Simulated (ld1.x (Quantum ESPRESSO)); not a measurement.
**An ultrasoft potential for Sm, from input to tests**

Task: generate the file, and judge it by its errors in other configurations, its logarithmic derivatives, its ghosts and its cutoff.

Method: ld1.x (Quantum ESPRESSO) 7.5, PBEsol, scalar-relativistic.

### 1 The design

Typed settings, in words:

```json
{"element": "samarium (Sm, Z = 62)", "type": "ultrasoft", "frozen core": "[Kr] 4d10", "valence charge": "16", "reference configuration": "4f6 5s2 5p6 5d0 6s2 6p0", "partial waves": "5s (bound): rcut 2.20, rcutus 2.40 bohr; 6s (bound): rcut 2.20, rcutus 2.40 bohr; 5p (bound): rcut 2.25, rcutus 2.45 bohr; 6p (bound, empty): rcut 2.25, rcutus 2.45 bohr; 5d (bound, empty): rcut 2.05, rcutus 2.60 bohr; 5d channel at 0.6 Ry: rcut 2.05, rcutus 2.60 bohr; 4f (bound): rcut 0.85, rcutus 1.10 bohr; 4f channel at 0.55 Ry: rcut 0.85, rcutus 1.10 bohr", "local potential": "all-electron potential smoothed inside 2.40 bohr (lloc = -1)", "core correction": "Bessel-smoothed model core, default radius (core density twice the valence density)", "augmentation charge": "PSQ, radius 0.70 bohr"}
```

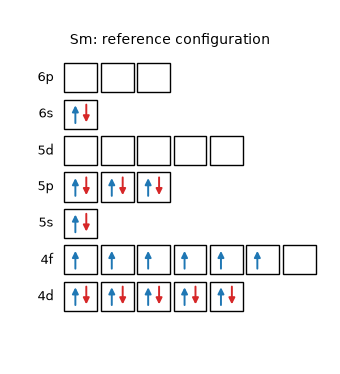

The outer shells as boxes. The arrows follow Hund's rule for the drawing; the calculation itself is spin-unpolarised.

The nodes and maxima of the atom's own shells, from an earlier all-electron run, set the scale for the radii.

All-electron outer shells of the reference configuration (PBEsol, scalar-relativistic, ld1.x):

```csv
shell,level (eV),outermost node (bohr),outermost maximum (bohr)
4p,-247.18,0.30,0.56
4d,-128.69,0.28,0.59
5s,-43.30,0.69,1.27
5p,-23.25,0.74,1.43
6s,-3.60,1.70,3.66
4f,-2.51,–,0.61
5d,-1.70,0.84,2.17
6p,-1.19,2.06,4.94
```

### 2 Generation

Input file Sm.in:

```
 &input
   title='Sm', zed=62., rel=1, dft='PBESOL', iswitch=3,
   config='[Xe] 4f6 5d0 6s2 6p0',
   nld=4, rlderiv=2.85, eminld=-5.0, emaxld=5.0, deld=0.02
 /
 &inputp
   pseudotype=3, tm=.true., lloc=-1, rcloc=2.40,
   nlcc=.true., new_core_ps=.true.,
   which_augfun='PSQ', rmatch_augfun=0.70,
   file_pseudopw='Sm.UPF', file_wfcaegen='ae.wfc', file_wfcncgen='nc.wfc', file_beta='beta', file_chi='chi', file_wfcusgen='us.wfc'
 /
8
5S  1  0   2.00   0.00  2.20  2.40  0.0
6S  2  0   2.00   0.00  2.20  2.40  0.0
5P  2  1   6.00   0.00  2.25  2.45  0.0
6P  3  1   0.00   0.00  2.25  2.45  0.0
5D  3  2   0.00   0.00  2.05  2.60  0.0
5D  3  2   0.00   0.60  2.05  2.60  0.0
4F  4  3   6.00   0.00  0.85  1.10  0.0
4F  4  3   0.00   0.55  0.85  1.10  0.0
 &test
   configts(1)='4f6 5s2 5p6 5d0 6s2 6p0'
 /
```

The run is started by

```
$ ld1.x < Sm.in > Sm.out
```

Output in Sm.out (without the banner and most projector matrices):

```text
     Program LD1 v.7.5
     --------------------------- All-electron run ----------------------------

     Sm
     scalar relativistic calculation

     atomic number is 62.00
     dft =PBESOL   lsd =0 sic =0 latt =0  beta=0.20 tr2=1.0E-14
     Exchange-correlation= PBESOL
                           (   1   4  10   8   0   0   0)
     mesh =1259 r(mesh) =  99.27220 a.u. xmin = -7.00 dx = 0.01250
     1 Ry =  13.60569312 eV, c = 137.03599908

     n l     nl                  e(Ry)          e(Ha)          e(eV)
     1 0     1S 1( 2.00)     -3429.4609     -1714.7305    -46660.1929
     2 0     2S 1( 2.00)      -560.4290      -280.2145     -7625.0243
     2 1     2P 1( 6.00)      -499.9710      -249.9855     -6802.4517
     3 0     3S 1( 2.00)      -122.7710       -61.3855     -1670.3848
     3 1     3P 1( 6.00)      -103.8747       -51.9373     -1413.2867
     4 0     4S 1( 2.00)       -24.3776       -12.1888      -331.6737
     4 1     4P 1( 6.00)       -18.1675        -9.0837      -247.1809
     3 2     3D 1(10.00)       -78.2849       -39.1424     -1065.1201
     5 0     5S 1( 2.00)        -3.1824        -1.5912       -43.2991
     5 1     5P 1( 6.00)        -1.7085        -0.8543       -23.2454
     4 2     4D 1(10.00)        -9.4584        -4.7292      -128.6883
     4 3     4F 1( 6.00)        -0.1844        -0.0922        -2.5083
     5 2     5D 1( 0.00)        -0.1249        -0.0624        -1.6991
     6 0     6S 1( 2.00)        -0.2646        -0.1323        -3.6004
     6 1     6P 1( 0.00)        -0.0876        -0.0438        -1.1916

     final scf error:  2.6E-15 reached in  29 iterations

     Etot =  -20847.073605 Ry,  -10423.536802 Ha, -283638.885979 eV

     Ekin =   22284.230085 Ry,   11142.115042 Ha,  303192.396014 eV
     Encl =  -50759.764611 Ry,  -25379.882306 Ha, -690621.780298 eV
     Eh   =    8091.569994 Ry,    4045.784997 Ha,  110091.418222 eV
     Exc  =    -463.109072 Ry,    -231.554536 Ha,   -6300.919916 eV

     normalization and overlap integrals

     s(1S/1S) =  1.000000  <r> =   0.0227  <r2> =    0.0007  r(max) =   0.0144
     s(2S/2S) =  1.000000  <r> =   0.0970  <r2> =    0.0111  r(max) =   0.0819
     s(2P/2P) =  1.000000  <r> =   0.0855  <r2> =    0.0089  r(max) =   0.0662
     s(3S/3S) =  1.000000  <r> =   0.2550  <r2> =    0.0743  r(max) =   0.2341
     s(3P/3P) =  1.000000  <r> =   0.2534  <r2> =    0.0744  r(max) =   0.2283
     s(4S/4S) =  1.000000  <r> =   0.5793  <r2> =    0.3787  r(max) =   0.5408
     s(4P/4P) =  1.000000  <r> =   0.6134  <r2> =    0.4280  r(max) =   0.5615
     s(3D/3D) =  1.000000  <r> =   0.2310  <r2> =    0.0628  r(max) =   0.1869
     s(5S/5S) =  1.000000  <r> =   1.4093  <r2> =    2.2363  r(max) =   1.2654
     s(5P/5P) =  1.000000  <r> =   1.6611  <r2> =    3.1422  r(max) =   1.4339
     s(4D/4D) =  1.000000  <r> =   0.6709  <r2> =    0.5225  r(max) =   0.5903
     s(4F/4F) =  1.000000  <r> =   1.0190  <r2> =    1.4706  r(max) =   0.6129
     s(5D/5D) =  1.000000  <r> =   3.3263  <r2> =   13.9297  r(max) =   2.1660
     s(6S/6S) =  1.000000  <r> =   4.2999  <r2> =   20.9977  r(max) =   3.6615
     s(6P/6P) =  1.000000  <r> =   5.9959  <r2> =   41.4113  r(max) =   4.9425

     ------------------------ End of All-electron run ------------------------

     --------------------- Generating US pseudopotential ---------------------

      Generating local potential from pseudized AE potential:
      Matching radius rcloc =   2.4000

      Local pseudo, rcloc= 2.394 Estimated cut-off energy=     4.38 Ry

      Computing core charge for nlcc:

       r > 0.90 : true rho core
      Core charge pseudized with two Bessel functions
      Integrated core pseudo-charge :  25.10
      Wfc-us  5S rcutus= 2.394  Estimated cut-off energy=     9.76 Ry
      Wfc-us  6S rcutus= 2.394  Estimated cut-off energy=    19.79 Ry
      Wfc-us  5P rcutus= 2.454  Estimated cut-off energy=    14.00 Ry
      Wfc-us  6P rcutus= 2.454  Estimated cut-off energy=    25.22 Ry
      Wfc-us  5D rcutus= 2.580  Estimated cut-off energy=    16.87 Ry
      Wfc-us  5D rcutus= 2.580  Estimated cut-off energy=    19.42 Ry
      Wfc-us  4F rcutus= 1.103  Estimated cut-off energy=   128.73 Ry
      Wfc-us  4F rcutus= 1.103  Estimated cut-off energy=   133.20 Ry

     Q pseudized with Bessel functions
     Expected ecutrho=    1087.7558 due to l1=  3   l2=  3

     ------------------- End of pseudopotential generation -------------------

     [... the all-electron block is printed once more ...]


     Computing logarithmic derivative in   2.83385
     Computing logarithmic derivative in   2.83385
     Computing the partial wave expansion
     R is outside the sphere for l=    0 j= 0.00
     R is outside the sphere for l=    0 j= 0.00
     R is outside the sphere for l=    1 j= 0.00
     R is outside the sphere for l=    1 j= 0.00
     R is outside the sphere for l=    2 j= 0.00
     R is outside the sphere for l=    2 j= 0.00
     R is outside the sphere for l=    3 j= 0.00
     R is outside the sphere for l=    3 j= 0.00

     ---------------------- Testing the pseudopotential ----------------------

     Sm
     scalar relativistic calculation

     atomic number is 62.00   valence charge is 16.00
     dft =PBESOL   lsd =0 sic =0 latt =0  beta=0.20 tr2=1.0E-14
     mesh =1259 r(mesh) =  99.27220 xmin = -7.00 dx = 0.01250

     n l     nl             e AE (Ry)        e PS (Ry)    De AE-PS (Ry)
     4 3     4F   1( 6.00)       -0.18435       -0.18432       -0.00004
     1 0     5S   1( 2.00)       -3.18243       -3.18240       -0.00003
     2 1     5P   1( 6.00)       -1.70850       -1.70848       -0.00002
     3 2     5D   1( 0.00)       -0.12488       -0.12487       -0.00001
     2 0     6S   1( 2.00)       -0.26463       -0.26462       -0.00001
     3 1     6P   1( 0.00)       -0.08758       -0.08758       -0.00000

     eps = 7.7E-15  iter = 12

     Etot =  -20847.073605 Ry,  -10423.536802 Ha, -283638.885979 eV
     Etotps =  -248.841909 Ry,    -124.420954 Ha,   -3385.666646 eV

     Ekin =      87.249180 Ry,      43.624590 Ha,    1187.085570 eV
     Encl =    -336.019988 Ry,    -168.009994 Ha,   -4571.784840 eV
     Ehrt =     148.953227 Ry,      74.476613 Ha,    2026.611890 eV
     Ecxc =    -114.431314 Ry,     -57.215657 Ha,   -1556.917349 eV
     (Ecc =     -84.951618 Ry,     -42.475809 Ha,   -1155.825651 eV)
     Epseu=     -34.593013 Ry,     -17.296506 Ha,    -470.661918 eV

     ---------------------- End of pseudopotential test ----------------------
```

Wall time 2.8 s (1 thread of Intel Xeon Platinum 8488C, shared host). This counts the later configuration tests of the new file too.

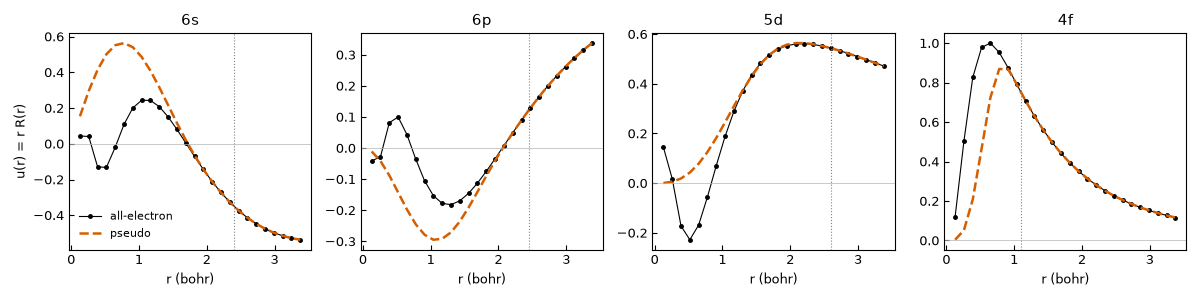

Bound waves of the atom and their pseudo partners (6s, 6p, 5d, 4f), with the matching radii dotted. The curves join 26 sampled radii, too few to resolve the innermost nodes.

### 3 Transferability test

Input file Sm.test.in:

```
 &input
   title='Sm', zed=62., rel=1, dft='PBESOL', iswitch=2,
   config='[Xe] 4f6 5d0 6s2 6p0'
 /
 &test
   file_pseudo='Sm.UPF', nconf=8,
   configts(1)='4f6 5s2 5p6 5d0 6s2 6p0',
   configts(2)='4f6 5s2 5p6 5d0 6s1 6p0',
   configts(3)='4f6 5s2 5p6 5d0 6s0 6p0',
   configts(4)='4f5 5s2 5p6 5d0 6s0 6p0',
   configts(5)='4f5 5s2 5p6 5d1 6s2 6p0',
   configts(6)='4f7 5s2 5p6 5d0 6s0 6p0',
   configts(7)='4f6 5s2 5p6 5d0.5 6s1.5 6p0',
   configts(8)='4f6 5s1 5p6 5d0 6s2 6p0'
 /
```

The run is started by

```
$ ld1.x < Sm.test.in > Sm.test.out
```

Sm.test.out, the pseudopotential blocks:

```text
     ---------------------- Testing the pseudopotential ----------------------

     Sm
     scalar relativistic calculation

     atomic number is 62.00   valence charge is 16.00
     dft =PBESOL   lsd =0 sic =0 latt =0  beta=0.20 tr2=1.0E-14
     mesh =1259 r(mesh) =  99.27220 xmin = -7.00 dx = 0.01250

     n l     nl             e AE (Ry)        e PS (Ry)    De AE-PS (Ry)
     4 3     4F   1( 6.00)       -0.18435       -0.18432       -0.00004
     1 0     5S   1( 2.00)       -3.18243       -3.18240       -0.00003
     2 1     5P   1( 6.00)       -1.70850       -1.70848       -0.00002
     3 2     5D   1( 0.00)       -0.12488       -0.12487       -0.00001
     2 0     6S   1( 2.00)       -0.26463       -0.26462       -0.00001
     3 1     6P   1( 0.00)       -0.08758       -0.08758       -0.00000

     eps = 8.0E-15  iter = 12

     Etot =  -20847.073605 Ry,  -10423.536802 Ha, -283638.885978 eV
     Etotps =  -248.841909 Ry,    -124.420954 Ha,   -3385.666646 eV

     Ekin =      87.249180 Ry,      43.624590 Ha,    1187.085570 eV
     Encl =    -336.019988 Ry,    -168.009994 Ha,   -4571.784840 eV
     Ehrt =     148.953227 Ry,      74.476613 Ha,    2026.611890 eV
     Ecxc =    -114.431314 Ry,     -57.215657 Ha,   -1556.917349 eV
     (Ecc =     -84.951618 Ry,     -42.475809 Ha,   -1155.825651 eV)
     Epseu=     -34.593013 Ry,     -17.296506 Ha,    -470.661918 eV

     ---------------------- End of pseudopotential test ----------------------

     ---------------------- Testing the pseudopotential ----------------------

     Sm
     scalar relativistic calculation

     atomic number is 62.00   valence charge is 16.00
     dft =PBESOL   lsd =0 sic =0 latt =0  beta=0.20 tr2=1.0E-14
     mesh =1259 r(mesh) =  99.27220 xmin = -7.00 dx = 0.01250

     n l     nl             e AE (Ry)        e PS (Ry)    De AE-PS (Ry)
     4 3     4F   1( 6.00)       -0.63325       -0.63282       -0.00043
     1 0     5S   1( 2.00)       -3.63642       -3.63635       -0.00007
     2 1     5P   1( 6.00)       -2.16131       -2.16124       -0.00007
     3 2     5D   1( 0.00)       -0.53032       -0.53034        0.00002
     2 0     6S   1( 1.00)       -0.61850       -0.61847       -0.00002
     3 1     6P   1( 0.00)       -0.38770       -0.38786        0.00016

     eps = 3.6E-15  iter = 15

     Etot =  -20846.635299 Ry,  -10423.317650 Ha, -283632.922527 eV
     Etotps =  -248.403445 Ry,    -124.201722 Ha,   -3379.701041 eV
     dEtot_ae =       0.438306 Ry
     dEtot_ps =       0.438464 Ry,   Delta E=      -0.000158 Ry

     Ekin =      86.800532 Ry,      43.400266 Ha,    1180.981402 eV
     Encl =    -328.775774 Ry,    -164.387887 Ha,   -4473.222287 eV
     Ehrt =     142.016410 Ry,      71.008205 Ha,    1932.231694 eV
     Ecxc =    -114.167707 Ry,     -57.083853 Ha,   -1553.330779 eV
     (Ecc =     -84.951618 Ry,     -42.475809 Ha,   -1155.825651 eV)
     Epseu=     -34.276906 Ry,     -17.138453 Ha,    -466.361070 eV

     ---------------------- End of pseudopotential test ----------------------

     ---------------------- Testing the pseudopotential ----------------------

     Sm
     scalar relativistic calculation

     atomic number is 62.00   valence charge is 16.00
     dft =PBESOL   lsd =0 sic =0 latt =0  beta=0.20 tr2=1.0E-14
     mesh =1259 r(mesh) =  99.27220 xmin = -7.00 dx = 0.01250

     n l     nl             e AE (Ry)        e PS (Ry)    De AE-PS (Ry)
     4 3     4F   1( 6.00)       -1.15663       -1.15653       -0.00010
     1 0     5S   1( 2.00)       -4.16597       -4.16638        0.00041
     2 1     5P   1( 6.00)       -2.68645       -2.68681        0.00036
     3 2     5D   1( 0.00)       -0.99661       -0.99685        0.00024
     2 0     6S   1( 0.00)       -1.00026       -1.00028        0.00001
     3 1     6P   1( 0.00)       -0.70976       -0.70981        0.00004

     eps = 7.1E-15  iter = 12

     Etot =  -20845.827766 Ry,  -10422.913883 Ha, -283621.935477 eV
     Etotps =  -247.595654 Ry,    -123.797827 Ha,   -3368.710481 eV
     dEtot_ae =       1.245839 Ry
     dEtot_ps =       1.246255 Ry,   Delta E=      -0.000416 Ry

     Ekin =      85.725414 Ry,      42.862707 Ha,    1166.353679 eV
     Encl =    -320.294378 Ry,    -160.147189 Ha,   -4357.827018 eV
     Ehrt =     134.380448 Ry,      67.190224 Ha,    1828.339131 eV
     Ecxc =    -113.905632 Ry,     -56.952816 Ha,   -1549.765074 eV
     (Ecc =     -84.951618 Ry,     -42.475809 Ha,   -1155.825651 eV)
     Epseu=     -33.501505 Ry,     -16.750753 Ha,    -455.811200 eV

     ---------------------- End of pseudopotential test ----------------------
```

5 tests gave no usable energy difference (4f5 5s2 5p6 5d0 6s0 6p0; 4f5 5s2 5p6 5d1 6s2 6p0; 4f7 5s2 5p6 5d0 6s0 6p0; 4f6 5s2 5p6 5d0.5 6s1.5 6p0; others); the test run stopped with "negative rho".

Excitation and ionisation energies from 4f6 5s2 5p6 5d0 6s2 6p0, with the error of the potential.

| valence configuration | charge | ΔE all-electron (eV) | error AE − PS (meV) |
| --- | --- | --- | --- |
| 4f6 5s2 5p6 5d0 6s1 6p0 | +1 | 5.963 | -2.1 |
| 4f6 5s2 5p6 5d0 6s0 6p0 | +2 | 16.951 | -5.7 |

### 4 Scattering by logarithmic derivatives

Taken from the files of the generation run. The phase is arctan(r·u′/u) with u = r·R, unwrapped, with energies in Ry. A pole is an energy at which the radial function vanishes at the test radius. The pseudo phase is shifted by a multiple of π to meet the all-electron one at the reference energy. Levels narrower than the energy grid can be missing from the poles. Left out: p, where the overlap operator is not positive , so their phases aren't trusted. The last column is the largest difference on the grid between −1 and +1 Ry.

| channel | radius (bohr) | reference (Ry) | poles AE | poles PS | window around the reference with phases within 0.05 rad (Ry) | largest difference near zero (rad) |
| --- | --- | --- | --- | --- | --- | --- |
| s | 2.83 | -0.26 | -3.09, 3.25 | -3.09, 3.31 | the whole range | 0.002 |
| d | 2.83 | -0.12 | 0.90 | 0.89, 1.15 | below 1.1 | 0.005 |
| f | 2.83 | -0.18 | -0.13, 3.81 | -0.13, 3.85 | the whole range | 0.000 |

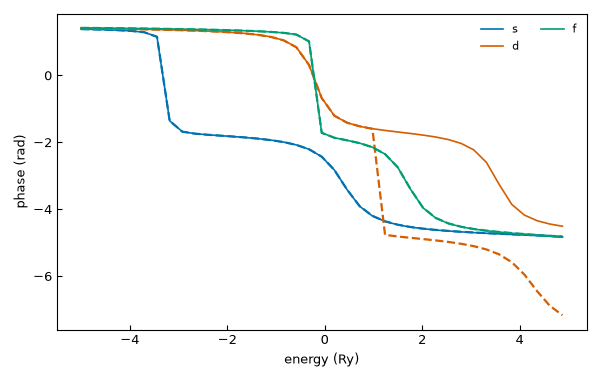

Phases by channel: all-electron solid, pseudo dashed.

### 5 Cutoff and ghost test in a Bessel basis

A separate test, outside the generator: the pseudo-atom's Hamiltonian at the reference potential is diagonalised in spherical Bessel functions j_l(qr) that vanish at 20 bohr, with q² up to the cutoff.

No cutoffs are read. The overlap operator is not positive in p (lowest eigenvalue -0.390), so the test is not defined there. The ghost test is not conclusive.

### 6 What came out

```
                                                quantity                                                     value
                                                 cutoffs                                            not determined
                                            bound ghosts                                            not determined
                            largest test error (AE − PS)  -5.7 meV, for 4f6 5s2 5p6 5d0 6s0 6p0 (5 tests unsolved)
largest phase difference near zero energy, channels read                                                 0.005 rad
         lowest eigenvalue of the overlap (Bessel basis)                                                -0.390 (p)
               density cutoff estimated by the generator                                                   1088 Ry
```

In words: The overlap operator is not positive definite in p, so a plane-wave run would break down once the basis is large enough. The worst unpolarised test, 4f6 5s2 5p6 5d0 6s0 6p0, is off by 5.7 meV on 17.0 eV; by total energies transferability rates as good where solved. The test run broke off, so later configurations gave nothing; the verdict rests on few tests. No cutoffs are read. Ghosts could not be judged. Near zero energy the phases of the channels with partial waves that could be evaluated agree within 0.005 rad.
